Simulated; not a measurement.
# Single-point calculation, with input and output: SnTe

The run: single-point calculation of SnTe (Fm-3m, 2 atoms in the cell). Method and program: DFT PBEsol, scalar-relativistic, plane waves, PAW, no spin polarisation.

It belongs to a series of runs on one base structure; here: volume 31.557 Å³/atom. Figures and captions count atoms from 1; the log counts them from 0 in places.

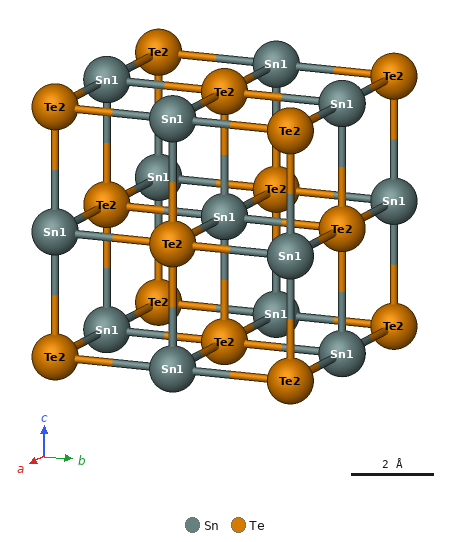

Fig. 1: The structure (ball-and-stick view of the cell 4 times as large as that of the calculation, set on its symmetry axes, seen slightly off an axis; atoms are numbered from 1 in the order of the input). Near neighbours in the crystal (not all of them lie inside the picture): Sn has 6 Te at 3.16 Å; Te has 6 Sn at 3.16 Å.

Results in brief

```csv
quantity,value
outcome,converged
space group (tolerance 0.01 Å),Fm-3m (225)
electrons treated,30
free energy,−12851.8470 eV
Fermi energy,9.412 eV
gap on the k-point mesh,0.12 eV
pressure,−0.70 GPa
largest force (length of the vector),under 0.001 eV/Å
hardware,"8 threads of Arm Neoverse N1, 60 GiB of memory available, shared host"
wall time,1.2 s (CPU time 6.3 s)
peak memory,0.43 GiB
```

The input
```yaml
crystal:
  lattice:
    - [0.0, 3.1600697014, 3.1600697014]
    - [3.1600697014, 0.0, 3.1600697014]
    - [3.1600697014, 3.1600697014, 0.0]
  atoms:
    - { symbol: Sn, position: [0.5, 0.5, 0.5] }
    - { symbol: Te, position: [0.0, 0.0, 0.0] }
basis:
  ecutwfc: 420
  ecutrho_ratio: 4
kpoints:
  mp_grid: { grid: [10, 10, 10] }
hamiltonian:
  xc: pbesol
scf:
  occupations: { method: gaussian, width: 0.05 }
output:
  forces: true
  stress: true
  eigenvalues: true
```

Launched with:
```bash
dft run input.yaml --threads 8 --pin off --max-ram 15360MiB --backend cpu --events-out ev --progress --plain --runs-dir out
```

What the program printed
```
Engine: dft, aarch64-unknown-linux-gnu
Pseudopotentials: kind: paw
Pseudopotential: Sn, paw, valence charge 14, recommended cutoff 420 eV (normal), Sn.paw
Pseudopotential: Te, paw, valence charge 16, recommended cutoff 420 eV (normal), Te.paw
Functional definition: PBEsol
  exchange = pbesol_x
  correlation = pbesol_c
Crystal: 2 atoms, lattice volume = 63.113 Å³
Basis set: ecut = 420 eV, 1243 PW (Γ), exchange–correlation on 60×60×60 points (8 copies of the dense FFT grid, shifted against one another)
Bands: 19, of which v1, the nominal top of the filled ones, is band 15 counted from 1 (14 counted from 0)
Symmetry: 48 space group operations
Space group: Fm-3m (ITA 225), of the structure as read, at distance tolerance 4.0e-5 Å
k-points: 47 of 1000
Non-local potential: Sn, projectors of the file, l = 0: 2, l = 1: 2, l = 2: 2, l = 3: 2
Non-local potential: Te, projectors of the file, l = 0: 2, l = 1: 2, l = 2: 2, l = 3: 2
PAW form: soft (Blöchl's): semilocal exchange-correlation on the pseudo side does not see the compensation charge
PAW frozen core: Sn, regenerated for the run's functional, and the local potential with it (the file was generated under x = pbe(κ = 0.804, μ = 0.2195149727645171), c = pbe(β = 0.06672455060314922))
PAW frozen core: Te, regenerated for the run's functional, and the local potential with it (the file was generated under x = pbe(κ = 0.804, μ = 0.2195149727645171), c = pbe(β = 0.06672455060314922))
PAW one-centre angular grid: Sn, 590 points (default); XC on 64 Gauss nodes
PAW one-centre angular grid: Te, 590 points (default); XC on 64 Gauss nodes
Initial density: superposition of atomic densities (neutral atoms: chi_scale 0, normalization atom), corrected by the library's trained network
Initial wavefunctions: pseudopotential atomic-orbital guess
Functional: x = pbesol(κ = 0.804, μ = 0.12345679012345678), c = pbesol(β = 0.046)
SCF iter   1: F=—  HF=-12851.850064 eV  |F-HF|=—  |Δ(HF+E_count)|=         —  Δρ=2.24e-3  dr2=2.55e-3  ethr=1.77e-3  ⟨swp⟩=6.2  Hψ=4653  notcnv=0
preconditioner: auto → none  [insulator: Δε(μ)=0.124 eV  Ē_g=8.597 eV  σ=0.050 eV  W_gap=0.92  n_scr=14 (ndim 8)  ℏωp=14.8 eV  f_vac=0.009  D(μ)=0.04/eV (n_scr^D=0)  ε∞_Penn≈4.0]
SCF iter   2: F=—  HF=-12851.847037 eV  |F-HF|=—  |Δ(HF+E_count)|=   3.03e-3  Δρ=8.12e-4  dr2=3.48e-4  ethr=8.50e-6  ⟨swp⟩=2.0  Hψ=1795  notcnv=0
SCF iter   3: F=—  HF=-12851.847017 eV  |F-HF|=—  |Δ(HF+E_count)|=   1.95e-5  Δρ=1.78e-4  dr2=1.89e-5  ethr=1.16e-6  ⟨swp⟩=2.0  Hψ=1598  notcnv=0
SCF iter   4: F=—  HF=-12851.847016 eV  |F-HF|=—  |Δ(HF+E_count)|=   1.19e-6  Δρ=1.03e-4  dr2=7.23e-6  ethr=6.30e-8  ⟨swp⟩=2.0  Hψ=1598  notcnv=0
SCF iter   5: F=—  HF=-12851.847012 eV  |F-HF|=—  |Δ(HF+E_count)|=   4.43e-6  Δρ=3.81e-5  dr2=8.95e-7  ethr=2.41e-8  ⟨swp⟩=2.0  Hψ=1597  notcnv=0
SCF iter   6: F=-12851.847011 eV  HF=-12851.847011 eV  |F-HF|=1.71e-8  |Δ(HF+E_count)|=   7.02e-7  Δρ=4.56e-6  dr2=1.26e-8  ethr=3.33e-10  ⟨swp⟩=4.4  Hψ=4552  notcnv=0
SCF 1 converged in 6 iterations: F = -12851.847011 eV  dr2 = 1.26e-8
  greatest PAW one-centre occupation: 0.998 electrons in one spin orbital (limit 2), on the Te atom at site 1 (counted from 0), in its partial waves of l = 2
SCF converged after 6 iterations
Free energy (F): -12851.847011 eV
Harris-Foulkes:  -12851.847011 eV  (|F-HF|=1.71e-8)
Internal energy: -12851.846951 eV  (E = F + TS)
E sigma→0 (E₀):  -12851.846981 eV
Entropy (-TS):   -0.000060 eV (-0.030 meV/atom)
Fermi energy:    9.411510 eV
--- Per-component energies (eV) ---
  E_band       = -360.048805
  E_kinetic    = 366.519492
  E_local      = -2170.159131  (includes V_loc(G=0)·N_el)
  E_nonlocal   = -338.845393
  E_hartree    = 1357.040696
  E_xc         = -503.415144
  E_vxc        = -201.769389  (∫ρ·V_xc dr)
  E_paw        = -8646.691718  (= ΣΔE_a)
  E_vpaw       = -729.883468  (= ΣTr[D̂ρ^β])
  E_aug_tail   = -0.000183  (compensation charges beyond the density's cutoff)
  E_ewald      = -2916.955223
  E_core_change = 0.659655  (= ΣΔE_core)
  E_smearing   = -0.000060  (= −TS)
  E_closure    = 0.000000  (closes the sum)
  Σ components = -12851.847011   (vs F -12851.847011, Δ=0.00e0)
--- Forces (eV/Å), atoms counted from 1 ---
  atom   1  Sn     0.00000000    -0.00000000    -0.00000000
  atom   2  Te    -0.00000000     0.00000000    -0.00000000
  max |Σ_I F_I| component: 1.89e-29 eV/Å
--- Stress (GPa, compression-positive) ---
       -0.697184       0.000000       0.000000
        0.000000      -0.697184       0.000000
        0.000000       0.000000      -0.697184
  P = ⅓ Tr σ = -0.6972 GPa (-6.972 kbar)
--- Band table (eV; the first three rows and the last of 47) ---
  k-point 0: bands = ["-27.5867", "-27.5867", "-27.5823", "-27.5823", "-27.5823", "-12.4074", "-12.4074", "-12.4015", "-12.4015", "-12.4015", "-3.3610", "4.6458", "7.2903", "7.2903", "7.2903", "12.7127", "12.7127", "12.7127", "14.1530"]
  k-point 1: bands = ["-27.5867", "-27.5867", "-27.5823", "-27.5822", "-27.5822", "-12.4079", "-12.4079", "-12.4013", "-12.4009", "-12.4009", "-3.2775", "4.1831", "7.3044", "7.3044", "7.6180", "12.2516", "12.2516", "12.2608", "14.0696"]
  k-point 2: bands = ["-27.5866", "-27.5866", "-27.5822", "-27.5821", "-27.5821", "-12.4092", "-12.4092", "-12.4010", "-12.3994", "-12.3994", "-3.0363", "3.2328", "7.3535", "7.3535", "8.1779", "11.3868", "11.3868", "11.4131", "14.2091"]
  k-point 46: bands = ["-27.5869", "-27.5863", "-27.5821", "-27.5816", "-27.5811", "-12.4204", "-12.4074", "-12.4005", "-12.3961", "-12.3910", "-1.7294", "2.1053", "4.3569", "4.8938", "8.0747", "10.8052", "13.2692", "14.5939", "14.9511"]
```

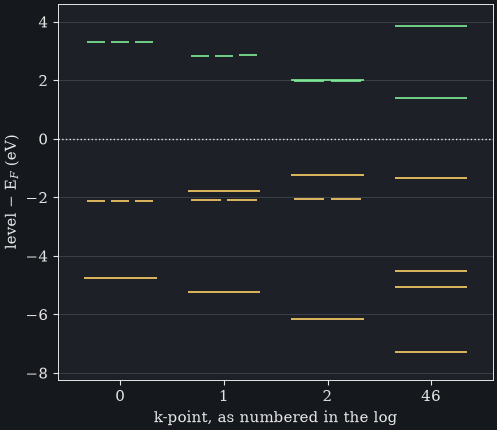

Fig. 2: Kohn–Sham levels near the Fermi level (dotted) at the few k-points that the log prints; levels within 0.02 eV of each other stand side by side. Among these points the highest filled and lowest empty levels are 2.63 eV apart; the gap on the full mesh, 0.12 eV, has an edge at a point that isn't printed.
